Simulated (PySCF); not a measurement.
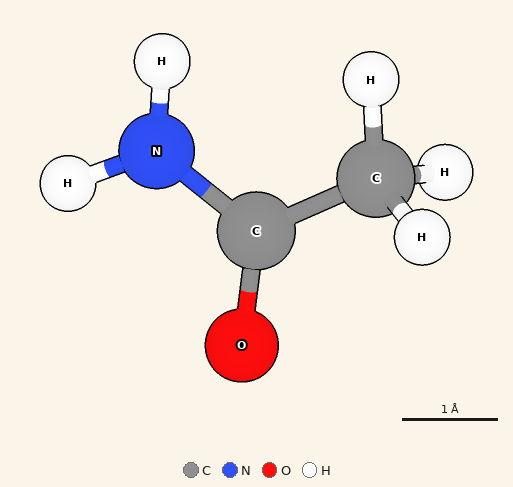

*The input geometry (ball-and-stick view, seen at a tilt).*

C2H5NO: geometry relaxation (part 1 of 3)

System: C2H5NO, SMILES CC(N)=O.
Method: SVWN-RPA/LANL2DZ, RKS (PySCF 2.14.0).

The geometry: force field.

## Input (input.py)
```python
# CC(N)=O
from pyscf import gto, dft
from pyscf.geomopt.geometric_solver import kernel as optimise

molecule = gto.M(
    atom=[
    ('C', (-0.470500, 0.761600, -0.543200)),
    ('C', (0.439300, -0.315600, -0.277000)),
    ('N', (0.367000, -0.821300, 0.971900)),
    ('O', (1.298100, -0.740200, -1.115700)),
    ('H', (-1.224500, 0.479600, -1.342100)),
    ('H', (-1.078600, 1.104500, 0.340000)),
    ('H', (0.066200, 1.681400, -0.900400)),
    ('H', (-0.304800, -0.593100, 1.629100)),
    ('H', (0.996300, -1.603300, 1.220400)),
],
    max_memory=1860,
    verbose=3,
    charge=0,
    basis='lanl2dz',
)

calc0 = dft.RKS(molecule)
calc0.xc = 'lda,vwn_rpa'
calc0 = calc0.density_fit(auxbasis='def2-universal-jkfit')
converged, mol_eq = optimise(calc0, maxsteps=100)
print('converged:', converged)
print(mol_eq.tostring())

calc0.reset(mol_eq)
molecule = mol_eq
calc0.kernel()
etot = calc0.e_tot
print('E(%s) = %.9f' % ('SVWN-RPA', etot))
```

Hardware: 1 thread of AMD EPYC (Zen 3), 189 GiB of memory available, shared host.

Run as:
```bash
OMP_NUM_THREADS=1 python input.py
```

## Log
```
#|     Arguments passed to driver run_optimizer():      |#
customengine              <pyscf.geomopt.geometric_solver.PySCFEngine object>
maxiter                   100
----------------------------------------------------------
Custom engine selected.
Bonds will be generated from interatomic distances less than 1.20 times sum of covalent radii
27 internal coordinates being used (instead of 27 Cartesians)
Internal coordinate system (atoms numbered from 1):
Distance 1-2
Distance 1-5
Distance 1-6
Distance 1-7
Distance 2-3
Distance 2-4
Distance 3-8
Distance 3-9
Angle 2-1-5
Angle 2-1-6
Angle 2-1-7
Angle 5-1-6
Angle 5-1-7
Angle 6-1-7
Angle 1-2-4
Angle 3-2-4
Angle 2-3-9
Angle 8-3-9
Out-of-Plane 2-1-3-4
Out-of-Plane 3-2-8-9
Dihedral 5-1-2-3
Dihedral 5-1-2-4
Dihedral 6-1-2-3
Dihedral 6-1-2-4
Dihedral 7-1-2-3
Dihedral 7-1-2-4
Dihedral 1-2-3-8
Dihedral 1-2-3-9
Dihedral 4-2-3-8
Dihedral 4-2-3-9
Translation-X 1-9
Translation-Y 1-9
Translation-Z 1-9
Rotation-A 1-9
Rotation-B 1-9
Rotation-C 1-9
<class 'geometric.internal.Distance'> : 8
<class 'geometric.internal.Angle'> : 10
<class 'geometric.internal.OutOfPlane'> : 2
<class 'geometric.internal.Dihedral'> : 10
<class 'geometric.internal.TranslationX'> : 1
<class 'geometric.internal.TranslationY'> : 1
<class 'geometric.internal.TranslationZ'> : 1
<class 'geometric.internal.RotationA'> : 1
<class 'geometric.internal.RotationB'> : 1
<class 'geometric.internal.RotationC'> : 1
> ===== Optimization Info: ====
> Job type: Energy minimization
> Maximum number of optimization cycles: 100
> Initial / maximum trust radius (Angstrom): 0.100 / 0.300
> Convergence Criteria:
> Will converge when all 5 criteria are reached:
>  |Delta-E| < 1.00e-06
>  RMS-Grad  < 3.00e-04
>  Max-Grad  < 4.50e-04
>  RMS-Disp  < 1.20e-03
>  Max-Disp  < 1.80e-03
> === End Optimization Info ===

Geometry optimization cycle 1
Cartesian coordinates (Angstrom)
 Atom        New coordinates             dX        dY        dZ
   C  -0.470500   0.761600  -0.543200    0.000000  0.000000  0.000000
   C   0.439300  -0.315600  -0.277000    0.000000  0.000000  0.000000
   N   0.367000  -0.821300   0.971900    0.000000  0.000000 -0.000000
   O   1.298100  -0.740200  -1.115700   -0.000000  0.000000  0.000000
   H  -1.224500   0.479600  -1.342100    0.000000  0.000000  0.000000
   H  -1.078600   1.104500   0.340000    0.000000  0.000000  0.000000
   H   0.066200   1.681400  -0.900400   -0.000000  0.000000  0.000000
   H  -0.304800  -0.593100   1.629100    0.000000  0.000000  0.000000
   H   0.996300  -1.603300   1.220400    0.000000  0.000000  0.000000

WARN: Mole.unit (angstrom) is changed to Bohr

converged SCF energy = -208.087150115211
--------------- DFRKS_Scanner gradients ---------------
         x                y                z
0 C     0.0474183540    -0.0475854335     0.0152156967
1 C    -0.0421818633     0.0242854455     0.0141574427
2 N    -0.0439783277     0.0404086006     0.0105072955
3 O     0.0138547489    -0.0050199717    -0.0105115634
4 H    -0.0140843362    -0.0043219280    -0.0090454244
5 H    -0.0071373424     0.0065666850     0.0071980738
6 H     0.0036053636     0.0124702144     0.0002006595
7 H     0.0390515994    -0.0186502474    -0.0338051675
8 H     0.0035306027    -0.0081029673     0.0060269887
----------------------------------------------
cycle 1: E = -208.087150115  dE = -208.087  norm(grad) = 0.122729
Step    0 : Gradient = 4.091e-02/6.888e-02 (rms/max) Energy = -208.0871501152
Hessian Eigenvalues: 2.30000e-02 2.30000e-02 2.52111e-02 ... 5.39678e-01 5.51618e-01 7.51946e-01

Geometry optimization cycle 2
Cartesian coordinates (Angstrom)
 Atom        New coordinates             dX        dY        dZ
   C  -0.505564   0.810902  -0.564855   -0.035064  0.049302 -0.021655
   C   0.438629  -0.297668  -0.224403   -0.000671  0.017932  0.052597
   N   0.412822  -0.891593   1.009306    0.045822 -0.070293  0.037406
   O   1.256633  -0.726762  -1.082327   -0.041467  0.013438  0.033373
   H  -1.194539   0.503712  -1.371837    0.029961  0.024112 -0.029737
   H  -1.125567   1.165858   0.279625   -0.046967  0.061358 -0.060375
   H   0.049850   1.681196  -0.953477   -0.016350 -0.000204 -0.053077
   H  -0.291107  -0.621065   1.696892    0.013693 -0.027965  0.067792
   H   1.039837  -1.675780   1.199410    0.043537 -0.072480 -0.020990
converged SCF energy = -208.093623372019
--------------- DFRKS_Scanner gradients ---------------
         x                y                z
0 C     0.0101446473    -0.0071167823    -0.0099377620
1 C    -0.0171859030     0.0156218564     0.0143245087
2 N     0.0158305614    -0.0105891412    -0.0057047862
3 O    -0.0002715668    -0.0035734053     0.0023174772
4 H    -0.0023626788     0.0032704208     0.0000179674
5 H    -0.0007712225     0.0012706672    -0.0009593345
6 H    -0.0030814058     0.0021365068    -0.0000867753
7 H    -0.0020619898     0.0011188353    -0.0027703417
8 H    -0.0002053324    -0.0020865590     0.0026931780
----------------------------------------------
cycle 2: E = -208.093623372  dE = -0.00647326  norm(grad) = 0.0383237
Step    1 : Displace = 7.217e-02/9.809e-02 (rms/max) Trust = 1.000e-01 (=) Grad = 1.277e-02/2.729e-02 (rms/max) E (change) = -208.0936233720 (-6.473e-03) Quality = 0.735
Hessian Eigenvalues: 2.28774e-02 2.30004e-02 2.52595e-02 ... 5.50130e-01 6.04570e-01 7.54928e-01

Geometry optimization cycle 3
Cartesian coordinates (Angstrom)
 Atom        New coordinates             dX        dY        dZ
   C  -0.503225   0.787881  -0.531341    0.002339 -0.023021  0.033514
   C   0.497619  -0.328700  -0.292453    0.058990 -0.031031 -0.068051
   N   0.365096  -0.848383   0.976140   -0.047726  0.043210 -0.033167
   O   1.314195  -0.747468  -1.150387    0.057562 -0.020706 -0.068060
   H  -1.186667   0.487231  -1.329388    0.007873 -0.016481  0.042450
   H  -1.089694   1.073304   0.352755    0.035873 -0.092554  0.073130
   H   0.037866   1.663942  -0.905097   -0.011984 -0.017254  0.048380
   H  -0.335924  -0.519363   1.671152   -0.044817  0.101702 -0.025740
   H   0.976159  -1.625570   1.207295   -0.063678  0.050211  0.007885
converged SCF energy = -208.093598190699
--------------- DFRKS_Scanner gradients ---------------
         x                y                z
0 C    -0.0097073601     0.0022334538     0.0054634491
1 C     0.0166623720    -0.0081744373    -0.0065922794
2 N     0.0016772467     0.0004562169    -0.0029717813
3 O     0.0043404702    -0.0019101365    -0.0091384266
4 H     0.0050508326     0.0026315420     0.0053602845
5 H     0.0000024048     0.0003537487    -0.0024458749
6 H    -0.0022264057    -0.0053125576     0.0012923824
7 H    -0.0125122989     0.0041686463     0.0142273384
8 H    -0.0032608413     0.0056234388    -0.0052652510
----------------------------------------------
cycle 3: E = -208.093598191  dE = 2.51813e-05  norm(grad) = 0.034399
Step    2 : Displace = 8.438e-02/1.233e-01 (rms/max) Trust = 1.000e-01 (=) Grad = 1.147e-02/1.970e-02 (rms/max) E (change) = -208.0935981907 (+2.518e-05) Quality = -0.007
Hessian Eigenvalues: 2.28507e-02 2.30002e-02 2.53450e-02 ... 5.47927e-01 6.61292e-01 8.56592e-01

Geometry optimization cycle 4
Cartesian coordinates (Angstrom)
 Atom        New coordinates             dX        dY        dZ
   C  -0.508013   0.800509  -0.549259   -0.004789  0.012628 -0.017918
   C   0.453264  -0.322948  -0.264048   -0.044355  0.005751  0.028405
   N   0.378271  -0.872990   0.991000    0.013175 -0.024607  0.014860
   O   1.282805  -0.730851  -1.113184   -0.031390  0.016617  0.037203
   H  -1.189418   0.492863  -1.362504   -0.002752  0.005632 -0.033116
   H  -1.110035   1.111027   0.322097   -0.020341  0.037724 -0.030658
   H   0.058726   1.671671  -0.920943    0.020860  0.007729 -0.015847
   H  -0.300952  -0.563850   1.689096    0.034972 -0.044487  0.017944
   H   1.010616  -1.645347   1.209527    0.034458 -0.019777  0.002232
converged SCF energy = -208.095748971899
--------------- DFRKS_Scanner gradients ---------------
         x                y                z
0 C     0.0012313400    -0.0003339920     0.0000127036
1 C    -0.0021454683    -0.0010120871    -0.0002150719
2 N     0.0024029722     0.0000556944    -0.0007178910
3 O     0.0009942501     0.0003939774    -0.0005145552
4 H    -0.0002702302     0.0000396746    -0.0002268626
5 H    -0.0001372457     0.0004051096    -0.0000219167
6 H    -0.0002052741     0.0005936500    -0.0001805418
7 H    -0.0018139413     0.0002488392     0.0019225641
8 H    -0.0000096680    -0.0003081320    -0.0001252460
----------------------------------------------
cycle 4: E = -208.095748972  dE = -0.00215078  norm(grad) = 0.00478526
Step    3 : Displace = 4.310e-02/5.934e-02 (rms/max) Trust = 4.219e-02 (-) Grad = 1.595e-03/2.655e-03 (rms/max) E (change) = -208.0957489719 (-2.151e-03) Quality = 0.969
Hessian Eigenvalues: 2.28525e-02 2.30026e-02 2.59102e-02 ... 5.48061e-01 6.81736e-01 8.64988e-01

Geometry optimization cycle 5
Cartesian coordinates (Angstrom)
 Atom        New coordinates             dX        dY        dZ
   C  -0.507818   0.798238  -0.546153    0.000195 -0.002271  0.003106
   C   0.458732  -0.321260  -0.264179    0.005468  0.001688 -0.000131
   N   0.376288  -0.873690   0.988294   -0.001983 -0.000700 -0.002705
   O   1.282240  -0.735619  -1.114904   -0.000565 -0.004768 -0.001720
   H  -1.188686   0.488953  -1.358798    0.000733 -0.003909  0.003706
   H  -1.108630   1.102373   0.327959    0.001405 -0.008654  0.005861
   H   0.057352   1.670475  -0.916152   -0.001374 -0.001196  0.004791
   H  -0.302681  -0.550240   1.675964   -0.001729  0.013610 -0.013132
   H   1.004030  -1.647033   1.216131   -0.006586 -0.001686  0.006604
converged SCF energy = -208.095777311389
--------------- DFRKS_Scanner gradients ---------------
         x                y                z
0 C     0.0002637442    -0.0005369215     0.0002338255
1 C    -0.0005826786     0.0010848170     0.0003366042
2 N     0.0009460752    -0.0001550451    -0.0001502138
3 O    -0.0000053472    -0.0003064889     0.0000542334
4 H    -0.0002051625     0.0000291219    -0.0001438948
5 H    -0.0000205003     0.0000531710     0.0000606874
6 H     0.0000572528     0.0000082658    -0.0000319653
7 H    -0.0005569064     0.0003093270    -0.0004840282
8 H     0.0001503751    -0.0004126557     0.0000483376
----------------------------------------------
cycle 5: E = -208.095777311  dE = -2.83395e-05  norm(grad) = 0.00199775
Step    4 : Displace = 8.679e-03/1.946e-02 (rms/max) Trust = 5.967e-02 (+) Grad = 6.659e-04/1.277e-03 (rms/max) E (change) = -208.0957773114 (-2.834e-05) Quality = 0.723
Hessian Eigenvalues: 2.04758e-02 2.29767e-02 2.42326e-02 ... 5.52053e-01 6.66108e-01 8.58907e-01

Geometry optimization cycle 6
Cartesian coordinates (Angstrom)
 Atom        New coordinates             dX        dY        dZ
   C  -0.508364   0.798384  -0.547346   -0.000545  0.000146 -0.001193
   C   0.456671  -0.322781  -0.262883   -0.002061 -0.001520  0.001296
   N   0.371957  -0.874963   0.989748   -0.004331 -0.001274  0.001454
   O   1.280515  -0.737863  -1.112442   -0.001725 -0.002244  0.002462
   H  -1.186298   0.489157  -1.361840    0.002387  0.000204 -0.003042
   H  -1.111232   1.101727   0.325310   -0.002603 -0.000646 -0.002649
   H   0.058838   1.669857  -0.915371    0.001486 -0.000618  0.000782
   H  -0.298380  -0.552549   1.685416    0.004300 -0.002310  0.009452
   H   1.002481  -1.646253   1.214924   -0.001549  0.000780 -0.001207
converged SCF energy = -208.095788268416
--------------- DFRKS_Scanner gradients ---------------
         x                y                z
0 C    -0.0001765355    -0.0000330115    -0.0000807897
1 C     0.0004802072     0.0001290693    -0.0000895659
2 N    -0.0001115435     0.0003385055     0.0001805737
3 O    -0.0002621092     0.0000148763     0.0001379392
4 H     0.0000127456     0.0000452475     0.0000495065
5 H     0.0000692521    -0.0000169793    -0.0000104966
6 H     0.0000123165    -0.0001158869    -0.0000010768
7 H     0.0001622453    -0.0003518774    -0.0001883963
8 H    -0.0001380806     0.0000627915    -0.0000742294
----------------------------------------------
cycle 6: E = -208.095788268  dE = -1.0957e-05  norm(grad) = 0.000882744
Step    5 : Displace = 4.362e-03/1.040e-02 (rms/max) Trust = 5.967e-02 (=) Grad = 2.942e-04/5.053e-04 (rms/max) E (change) = -208.0957882684 (-1.096e-05) Quality = 0.945
Hessian Eigenvalues: 1.64566e-02 2.29837e-02 2.43901e-02 ... 5.60232e-01 6.71210e-01 8.57699e-01

Geometry optimization cycle 7
Cartesian coordinates (Angstrom)
 Atom        New coordinates             dX        dY        dZ
   C  -0.508614   0.797095  -0.546867   -0.000250 -0.001289  0.000479
   C   0.454610  -0.326126  -0.262634   -0.002060 -0.003345  0.000249
   N   0.369460  -0.876874   0.990717   -0.002497 -0.001911  0.000968
   O   1.279863  -0.740499  -1.111314   -0.000653 -0.002636  0.001128
   H  -1.184990   0.489297  -1.363132    0.001308  0.000140 -0.001292
   H  -1.113098   1.099229   0.325091   -0.001866 -0.002498 -0.000218
   H   0.059759   1.668938  -0.912431    0.000921 -0.000919  0.002940
   H  -0.297473  -0.548349   1.687122    0.000907  0.004200  0.001706
   H   1.000834  -1.646877   1.218188   -0.001647 -0.000624  0.003264
converged SCF energy = -208.095790967821
```

The PySCF run behind this (9 atoms in its input) needed 3 min of wall time on one thread of AMD EPYC (Zen 3). The machine was shared with other jobs, which can slow a run.
